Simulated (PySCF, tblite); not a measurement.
# C5H10SeSi: geometry, infrared bands and NMR shifts

Aim: predict the infrared bands and NMR shifts of C5H10SeSi (`C=C[Si]1([Se]C)CC1`).

The runs use tblite 0.8.0 and PySCF 2.14.0, with density-fitted response routines of our own; the level of theory stands in each step. All values are computed, except where a source is named. Atoms are numbered from 0 throughout.

## (1) Starting geometry

17 atoms, charge 0, multiplicity 1; geometry from: force field or distance geometry start.

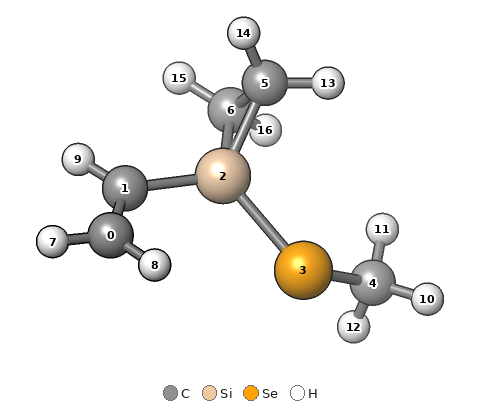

The starting geometry (carbon grey, silicon light orange, selenium orange, hydrogen white), atoms numbered; sticks join atoms by distance.

## (2) Relaxing the molecule with GFN2-xTB

Job settings and geometry (Å):

```
{"job": {"kind": "relax", "xc": "GFN2-xTB", "basis": "xTB"}, "charge": 0, "multiplicity": 1}
C     -2.223700    -2.133700     0.113400
C     -2.003000    -0.887300    -0.374700
Si    -0.454100    -0.016200     0.117300
Se     1.374700    -1.225300     0.583700
C      3.008700    -0.464400    -0.048600
C     -0.483300     1.678600     0.820500
C     -0.329300     1.672000    -0.678500
H     -3.147800    -2.630500    -0.180900
H     -1.521400    -2.620800     0.781000
H     -2.754800    -0.445200    -1.034600
H      3.789300    -0.671400     0.729500
H      2.930000     0.630400    -0.126300
H      3.296000    -0.938800    -0.983000
H      0.485600     1.997200     1.318400
H     -1.361700     2.121700     1.303700
H     -1.249300     2.052300    -1.192200
H      0.637100     1.893500    -1.158400
```

The run is started by

```
$ OMP_NUM_THREADS=1 python probes_run.py task.json out
```

One launch serves the whole session: the jobs run in the order shown.

The log of the run:

```text
step      E/eV     max force
  0    -560.46639    2.796
  1    -560.68850    1.667
  2    -560.75790    0.738
  3    -560.80844    0.517
  4    -560.85089    0.562
  5    -560.88232    0.507
  6    -560.90498    0.384
  7    -560.91885    0.338
  8    -560.92937    0.279
  9    -560.94028    0.308
 10    -560.95293    0.299
 11    -560.96438    0.266
 12    -560.97132    0.203
 13    -560.97534    0.148
 14    -560.97977    0.172
 15    -560.98521    0.212
 16    -560.99053    0.202
 17    -560.99487    0.179
 18    -560.99822    0.119
 19    -561.00107    0.121
 20    -561.00428    0.144
 21    -561.00801    0.204
 22    -561.01202    0.189
 23    -561.01596    0.146
 24    -561.01969    0.162
 25    -561.02339    0.155
 26    -561.02734    0.176
 27    -561.03109    0.157
 28    -561.03390    0.134
 29    -561.03577    0.142
 30    -561.03744    0.144
 31    -561.03966    0.144
 32    -561.04236    0.151
 33    -561.04471    0.131
 34    -561.04635    0.086
 35    -561.04765    0.080
 36    -561.04902    0.112
 37    -561.05064    0.143
 38    -561.05229    0.123
 39    -561.05388    0.140
 40    -561.05565    0.131
 41    -561.05776    0.118
 42    -561.05996    0.141
 43    -561.06165    0.096
 44    -561.06273    0.090
 45    -561.06348    0.075
 46    -561.06422    0.070
 47    -561.06510    0.095
 48    -561.06603    0.105
 49    -561.06688    0.085
 50    -561.06763    0.059
 51    -561.06833    0.073
 52    -561.06898    0.091
 53    -561.06960    0.074
 54    -561.07022    0.055
 55    -561.07069    0.061
 56    -561.07143    0.089
 57    -561.07249    0.126
 58    -561.07398    0.130
 59    -561.07571    0.103
 60    -561.07740    0.079
 61    -561.07893    0.085
 62    -561.08078    0.106
 63    -561.08337    0.137
 64    -561.08392    0.253
 65    -561.08826    0.136
 66    -561.08995    0.104
 67    -561.09209    0.092
 68    -561.09285    0.086
 69    -561.09466    0.063
 70    -561.09527    0.044
 71    -561.09550    0.052
 72    -561.09583    0.037
 73    -561.09621    0.037
 74    -561.09666    0.045
 75    -561.09700    0.040
 76    -561.09727    0.029
 77    -561.09746    0.027
 78    -561.09758    0.026
 79    -561.09771    0.031
 80    -561.09789    0.033
 81    -561.09810    0.035
 82    -561.09831    0.029
 83    -561.09849    0.032
 84    -561.09863    0.025
 85    -561.09875    0.022
 86    -561.09885    0.024
 87    -561.09892    0.017
 88    -561.09897    0.018
 89    -561.09902    0.018
 90    -561.09907    0.019
 91    -561.09915    0.020
 92    -561.09924    0.023
 93    -561.09932    0.028
 94    -561.09940    0.028
 95    -561.09950    0.026
 96    -561.09964    0.025
 97    -561.09981    0.027
 98    -561.09996    0.029
 99    -561.10009    0.029
100    -561.10024    0.029
101    -561.10048    0.029
102    -561.10094    0.076
103    -561.10093    0.106
104    -561.10195    0.058
105    -561.10251    0.050
106    -561.10299    0.039
107    -561.10321    0.029
108    -561.10347    0.018
109    -561.10351    0.013
110    -561.10355    0.011
111    -561.10357    0.010
112    -561.10360    0.011
113    -561.10363    0.010
```

Relaxation path: (not every step is listed)

```
step  energy from step 0 (eV)  largest force (eV/Å)
   0                   0.0000                2.7960
   1                  -0.2221                1.6671
   2                  -0.2915                0.7385
   3                  -0.3420                0.5171
   4                  -0.3845                0.5617
   5                  -0.4159                0.5066
   6                  -0.4386                0.3841
   7                  -0.4525                0.3380
   8                  -0.4630                0.2787
  18                  -0.5318                0.1190
  28                  -0.5675                0.1337
  38                  -0.5859                0.1226
  48                  -0.5996                0.1053
  58                  -0.6076                0.1303
  68                  -0.6265                0.0858
  78                  -0.6312                0.0265
  88                  -0.6326                0.0185
  98                  -0.6336                0.0289
 108                  -0.6371                0.0182
 109                  -0.6371                0.0133
 110                  -0.6372                0.0114
 111                  -0.6372                0.0099
 112                  -0.6372                0.0112
 113                  -0.6372                0.0099
```

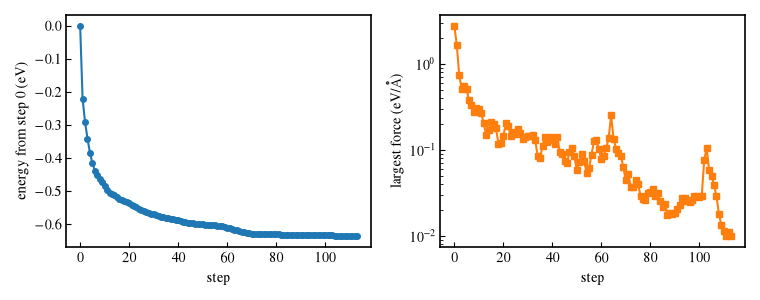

Energy and largest force along the relaxation.

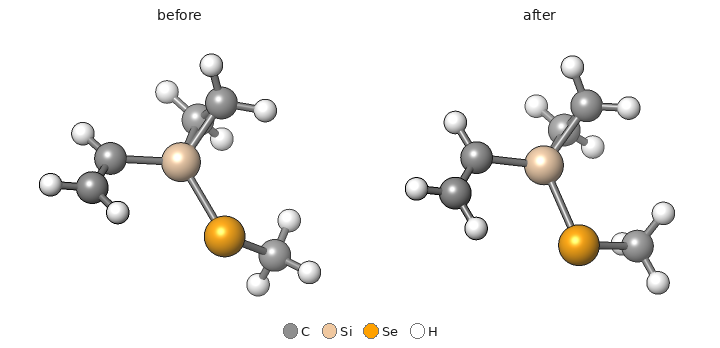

The geometry before (left) and after (right).

Close pairs (by a distance rule), those that changed most:

```
   bond  before (Å)  after (Å)  change (Å)
 Si2–C5       1.835      1.892      +0.057
 C5–H13       1.135      1.081      -0.054
Si2–Se3       2.241      2.294      +0.053
 Se3–C4       1.910      1.951      +0.041
 C6–H15       1.120      1.080      -0.040
 C4–H10       1.121      1.086      -0.035
  C0–C1       1.357      1.322      -0.034
  C5–C6       1.507      1.539      +0.032
```

The next job starts from the end point, and lists it.

## (3) Infrared spectrum with GFN2-xTB

Job settings and geometry (Å):

```
{"job": {"kind": "ir", "xc": "GFN2-xTB", "basis": "xTB"}, "charge": 0, "multiplicity": 1}
C     -2.179184    -2.247287     0.087799
C     -2.057431    -0.947955    -0.125867
Si    -0.423873    -0.051158     0.041245
Se     1.281544    -1.522006     0.477471
C      2.793096    -0.342499     0.113938
C     -0.375960     1.738449     0.654890
C     -0.101497     1.584812    -0.851385
H     -3.118959    -2.769158    -0.000712
H     -1.323578    -2.848714     0.362548
H     -2.919114    -0.357469    -0.400009
H      3.695341    -0.924163     0.279197
H      2.765448     0.502949     0.794857
H      2.748979    -0.009550    -0.918924
H      0.453512     2.101122     1.245527
H     -1.291107     2.250985     0.912588
H     -0.849278     2.000645    -1.510365
H      0.895061     1.853027    -1.172708
```

The log of the run:

```text
mode    cm-1     km/mol
  1      25.3      3.66
  2      80.6      0.19
  3      97.2      0.21
  4     115.9      6.00
  5     135.3      2.83
  6     149.0      4.34
  7     158.6      1.13
  8     167.0      2.83
  9     316.3     20.10
 10     337.9      6.37
 11     503.8     26.10
 12     571.4     13.57
 13     652.2      2.01
 14     664.7     29.81
 15     679.8     43.90
 16     736.6    126.41
 17     791.0     31.52
 18     863.1     71.47
 19     890.0     10.54
 20     891.0      5.95
 21     907.6     10.44
 22     997.4     22.52
 23    1007.7     16.53
 24    1025.3     28.06
 25    1053.4      1.90
 26    1070.7     27.67
 27    1156.5      0.04
 28    1248.2      8.17
 29    1288.0     12.74
 30    1406.1      3.27
 31    1430.3      0.99
 32    1436.2      4.68
 33    1441.7      6.79
 34    1452.9      0.87
 35    1655.2      2.52
 36    3016.0      5.17
 37    3027.3     11.72
 38    3034.6      6.06
 39    3055.3     13.05
 40    3057.2     16.69
 41    3061.0     33.72
 42    3063.3     18.45
 43    3068.4      9.52
 44    3084.9     61.79
 45    3095.1     64.72
```

The strongest bands and the atoms that carry them (share of the mass-weighted mode):

```
cm⁻¹  km/mol                                   atoms
 665    29.8             C1 28 %, Si2 19 %, H16 10 %
 680    43.9              C5 32 %, C6 30 %, Si2 16 %
 737   126.4   Si2 21 %, H15 17 %, H14 15 %, C6 13 %
 791    31.5                       Si2 36 %, C1 11 %
 863    71.5  H16 24 %, H13 24 %, H15 21 %, H14 21 %
3061    33.7                                 H9 78 %
3085    61.8  H15 34 %, H14 32 %, H16 12 %, H13 11 %
3095    64.7                                 H7 78 %
```

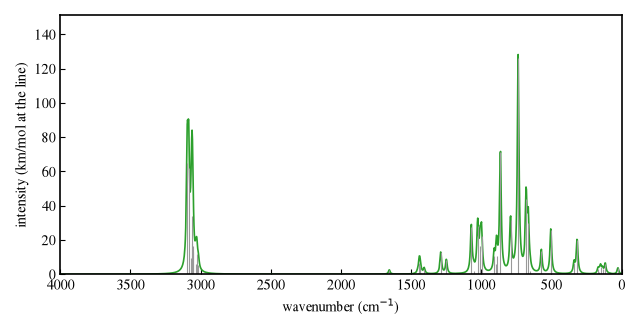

The infrared spectrum from these modes, unscaled. Lines are broadened to a width of 14 cm⁻¹ (Lorentzian).

## (4) Nuclear shieldings: PBE0/pcSseg-1

Same as in step 3 but for these lines:

```diff
@@ -1,2 +1,2 @@
-{"job": {"kind": "ir", "xc": "GFN2-xTB", "basis": "xTB"}, "charge": 0, "multiplicity": 1}
+{"job": {"kind": "nmr", "xc": "PBE0", "basis": "pcSseg-1"}, "charge": 0, "multiplicity": 1}
 C     -2.179184    -2.247287     0.087799
```

With the program's defaults for keys left out, this is: GIAO PBE0/pcSseg-1 NMR shielding, non-relativistic, gas phase.

The log of the run:

```text
coarse grid: 64368 points
cycle   1  E = -2886.5594505061  dE = -3.577e-01  |g| = 7.956e-01  |ddm| = 3.875e+00
cycle   2  E = -2886.5325015131  dE =  2.695e-02  |g| = 6.773e-01  |ddm| = 9.302e-01
cycle   3  E = -2886.6151598109  dE = -8.266e-02  |g| = 1.986e-01  |ddm| = 7.571e-01
cycle   4  E = -2886.6258524312  dE = -1.069e-02  |g| = 5.138e-02  |ddm| = 2.744e-01
cycle   5  E = -2886.6265845738  dE = -7.321e-04  |g| = 1.288e-02  |ddm| = 6.139e-02
cycle   6  E = -2886.6266243665  dE = -3.979e-05  |g| = 3.924e-03  |ddm| = 1.385e-02
cycle   7  E = -2886.6266279552  dE = -3.589e-06  |g| = 1.423e-03  |ddm| = 4.219e-03
final grid: 134760 points
cycle   8  E = -2886.6266539184  dE =  8.043e-07  |g| = 2.312e-03  |ddm| = 4.215e-03
cycle   9  E = -2886.6266510202  dE =  2.898e-06  |g| = 4.034e-03  |ddm| = 5.216e-03
cycle  10  E = -2886.6266553479  dE = -4.328e-06  |g| = 2.299e-04  |ddm| = 3.283e-03
cycle  11  E = -2886.6266553619  dE = -1.402e-08  |g| = 2.810e-05  |ddm| = 2.258e-04
cycle  12  E = -2886.6266553621  dE = -1.555e-10  |g| = 8.222e-06  |ddm| = 3.689e-05
converged SCF energy = -2886.6266553621

GIAO shielding tensors (ppm)
atom      isotropic    diamagn.    paramagn.     s11        s22        s33       span
  0 C       40.316     253.534    -213.218    -92.997     46.655    167.290    260.287
  1 C       46.550     262.000    -215.450    -61.644     37.661    163.634    225.279
  2 Si     413.589     882.177    -468.588    268.009    304.909    667.848    399.839
  3 Se    2175.954    3003.454    -827.500   1826.638   1864.610   2836.614   1009.976
  4 C      180.610     248.835     -68.225    170.204    177.287    194.339     24.135
  5 C      185.048     258.509     -73.462    169.369    186.409    199.365     29.996
  6 C      186.027     257.956     -71.929    167.521    190.925    199.635     32.114
  7 H       25.042      27.545      -2.504     21.855     24.259     29.012      7.157
  8 H       25.520      32.200      -6.681     21.923     22.763     31.872      9.949
  9 H       25.579      30.905      -5.326     23.811     24.066     28.860      5.049
 10 H       30.158      28.569       1.589     23.109     26.829     40.538     17.430
 11 H       29.936      30.868      -0.932     23.159     27.969     38.680     15.521
 12 H       29.772      30.755      -0.983     23.487     27.420     38.409     14.922
 13 H       30.737      32.937      -2.201     25.510     28.907     37.793     12.283
 14 H       30.872      32.085      -1.213     25.680     27.107     39.830     14.149
 15 H       30.831      32.205      -1.374     25.576     26.943     39.974     14.398
 16 H       30.642      33.324      -2.682     25.280     29.227     37.420     12.139
```

It took 89 s on 1 thread of Intel Xeon at 2.50GHz, shared host; peak memory 0.86 GiB.

Shifts follow as δ = σ(reference) − σ, with reference shieldings (ppm) from runs at the same level and on the same kind of geometry: 1H TMS 31.72, 13C TMS 186.9, 29Si TMS 349.2, 77Se Me2Se 1758. The references are single molecules in the gas phase. Atoms listed in one row are averaged.

```
        atoms                                      environment  σ (ppm)  δ (ppm)
           C0                             terminal =CH2 carbon     40.3    146.6
           C1                                        alkene CH     46.6    140.4
           C4                       methyl carbon bonded to Se    180.6      6.3
       C5, C6                       three-membered-ring carbon    185.5      1.4
           H7               hydrogen on a terminal =CH2 carbon    25.04     6.68
           H8               hydrogen on a terminal =CH2 carbon    25.52     6.20
           H9                         hydrogen on an alkene CH    25.58     6.14
H10, H11, H12         hydrogen on a methyl carbon bonded to Se    29.96     1.76
     H13, H16         hydrogen on a three-membered-ring carbon    30.69     1.03
     H14, H15         hydrogen on a three-membered-ring carbon    30.85     0.87
          Si2  silicon bonded to 3 C, Se, in a 3-membered ring    413.6    -64.4
          Se3                         selenium bonded to C, Si     2176     -418
```

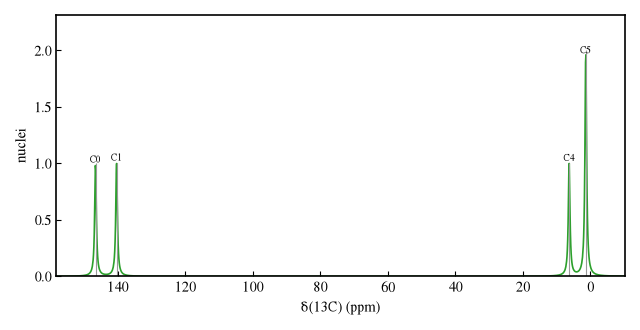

13C lines at the computed shifts, without couplings. Lines are broadened to a width of 0.58 ppm (Lorentzian).

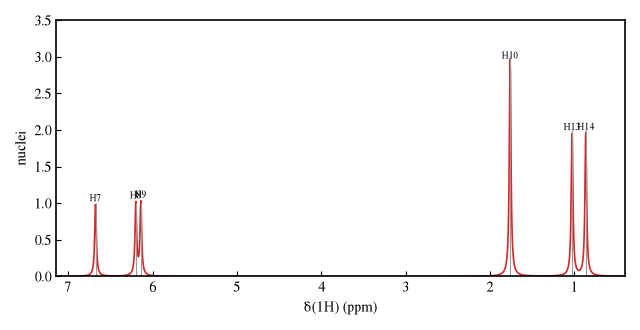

1H lines at the computed shifts, without couplings. Lines are broadened to a width of 0.02 ppm (Lorentzian).

The run also stored atomic charges by several schemes (e):

```
 atoms  Mulliken    IAO  Hirshfeld  ESP fit
    C0     -0.14  -0.27      -0.08    -0.39
    C1     -0.49  -0.41      -0.13    -0.15
   Si2      0.94   0.80       0.29     0.13
   Se3     -0.42  -0.09      -0.04    -0.13
    C4     -0.34  -0.52      -0.13    -0.54
C5, C6     -0.49  -0.54      -0.18    -0.35
```

Mulliken charges:

C0 -0.14; C1 -0.49; Si2 0.94; Se3 -0.42; C4 -0.34; C5 -0.49; C6 -0.49; H7 0.12; H8 0.13; H9 0.13; H10 0.16; H11 0.15; H12 0.16; H13 0.14; H14 0.14; H15 0.15; H16 0.14

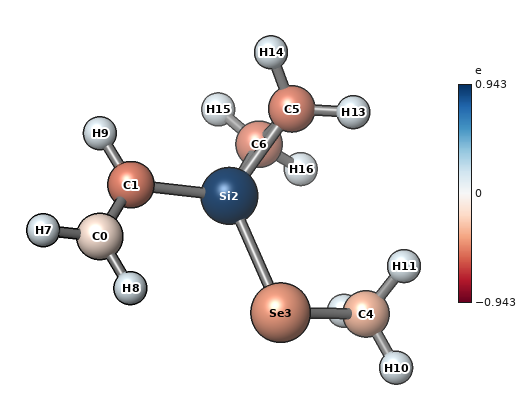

Mulliken charges, as colours on the atoms.

Mayer bond orders: C0–C1 1.98, C1–Si2 0.92, Si2–Se3 0.92, Se3–C4 1.03, Si2–C5 0.90, C5–C6 0.88, C6–Si2 0.92.

Ring of atoms Si2, C5, C6: NICS(0) -22.1, NICS(1) -6.0, NICS(1)zz -12.1 ppm (means of both faces).

In rings of three or four atoms NICS is ruled by the nearby σ bonds, so it says little on aromaticity.

## (5) What came out

| quantity | value |
| --- | --- |
| strongest single infrared mode (GFN2-xTB) | 737 cm⁻¹, 126 km/mol |
| zero-point energy (GFN2-xTB) | 82.9 kcal/mol |
| 13C shifts against TMS (PBE0/pcSseg-1, means over atoms taken as alike) | 146.6, 140.4, 6.3, 1.4 ppm |
| 1H shifts against TMS (PBE0/pcSseg-1, means over atoms taken as alike) | 6.68, 6.20, 6.14, 1.76, 1.03, 0.87 ppm |
| 29Si shifts against TMS (PBE0/pcSseg-1) | -64.4 ppm |
| 77Se shifts against Me2Se (PBE0/pcSseg-1) | -418 ppm |

What this shows: The optimisation took 113 steps and gained 0.637 eV; among the close pairs (by a distance rule), Si2–C5 changed most, from 1.835 to 1.892 Å. No mode is imaginary among the 45: a minimum at this level. The strongest single mode, at 737 cm⁻¹, is spread over several atoms, Si2, H15, H14, C6 among them. GFN2-xTB is a fitted tight-binding method: band positions and strengths are rough. Its intensities can rank the bands wrongly. C0 (terminal =CH2 carbon) lies farthest downfield among carbon, at 146.6 ppm; the olefinic region. At PBE0/pcSseg-1: Shielding is most anisotropic at Se3 (span 1010 ppm, paramagnetic term -828 ppm). Spin-orbit coupling is left out, which matters for shieldings and couplings at and beside the heavy atoms.
